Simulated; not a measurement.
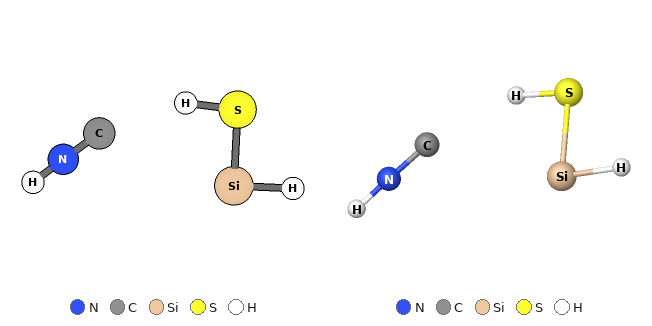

Two views of one molecule.

The geometry was computed by an optimisation with PBE0-D4/def2-TZVP. No frequency run is at hand to confirm it as a minimum.

> Give the formula.

CH3NSSi, 7 atoms: 1 carbon, 3 hydrogen, 1 nitrogen, 1 sulfur and 1 silicon. Judged by distances it falls into 2 fragments: CHN, H2SSi.

> How many bonds of each kind are drawn?

1 C–N, 1 N–H, 1 S–Si, 1 Si–H, 1 S–H. Sticks follow a distance rule.

The PBE0-D4/def2-TZVP run behind this (7 atoms in its input) took 25 s of wall time on 2 threads of Arm Neoverse V1. The host was shared with other jobs. The program was a development build.
